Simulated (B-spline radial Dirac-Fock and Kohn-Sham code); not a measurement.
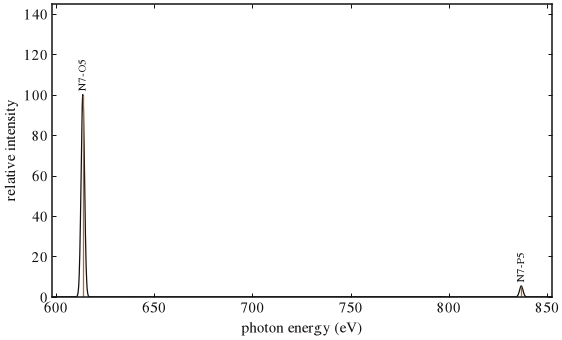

X-ray emission lines that fill an N7 (4f7/2) hole, broadened by a Gaussian of 2.0 eV full width. Multiplet splitting by the open shell is left out. System: hassium in charge state +2 (Hs²⁺) ([Rn] 5f14 6d5 7s1). Level of theory: independent-particle rates on relativistic LDA orbitals of the hole state (multipoles to L = 3), energies from Dirac–Fock ΔSCF; calculated with a radial B-spline solver.

**What are the natural width, lifetime and fluorescence yield of the N7 hole?**

Width 1.37 eV, lifetime 0.482 fs, fluorescence yield 3.32 × 10⁻⁴.

**What multipole carries the N7-O7 line?**

E2; it is forbidden as an electric dipole and holds 0.12 % of the emission.

**Which line is the strongest, where is it and what share of the photons does it carry?**

N7-O5 at 613.8 eV, 94.7 % of the radiative decays.
